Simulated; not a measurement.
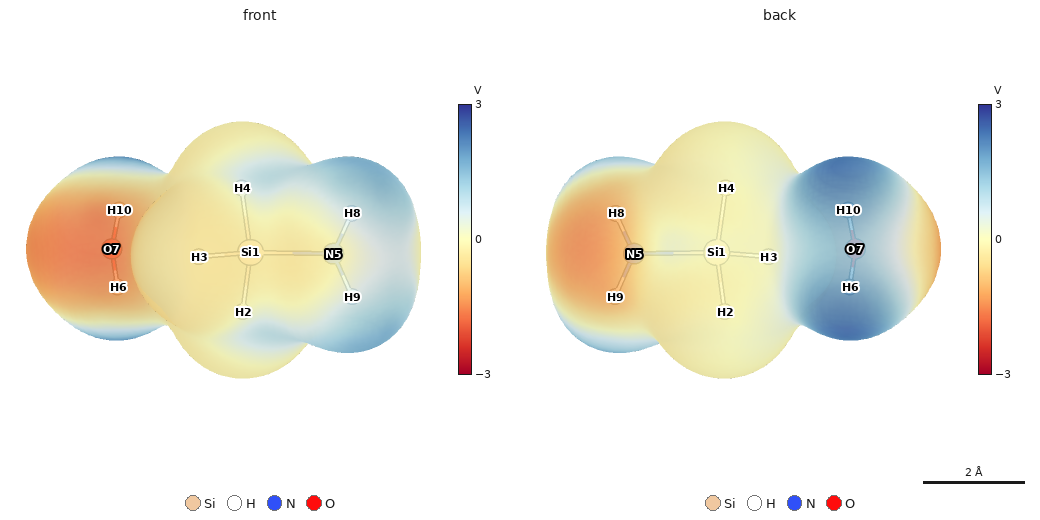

*H$_{5}$NSi···H$_{2}$O. The molecular electrostatic potential painted on the density surface at 0.002 e/bohr³, seen from the front and from behind; red is negative and blue positive.*

The reactant side of a reaction path; geometry: PBE0-D4/def2-TZVP.

Computed with RKS PBE0-D4/def2-TZVPP.

```xyz
10

Si   -0.2307   -0.1851    0.3955
H     1.1151   -0.7256    0.0721
H    -1.2261   -0.7929   -0.5299
H    -0.2747    1.2921    0.2441
N    -0.4913   -0.5078    2.0730
H     1.4733    0.2664   -2.4509
O     0.5798    0.6177   -2.4556
H    -1.2787   -0.0828    2.5369
H    -0.3467   -1.4427    2.4205
H     0.6801    1.5607   -2.3058
```

### Where is the surface potential most negative and most positive?

The most negative region (about −1.6 V) lies over O7, the most positive (about +2.4 V) over H6 and H10. O7 is a likely acceptor of a hydrogen bond.

Cost: the PBE0-D4/def2-TZVPP run behind this (10 atoms in its input) took 2.5 s of wall time on 2 threads of Arm Neoverse V2. Launch command: `dft run in.yaml --threads 2 --pin off --events-out ev --progress --plain --max-ram 4352MiB`. The host was shared, so the time is rough. The program was a development build.
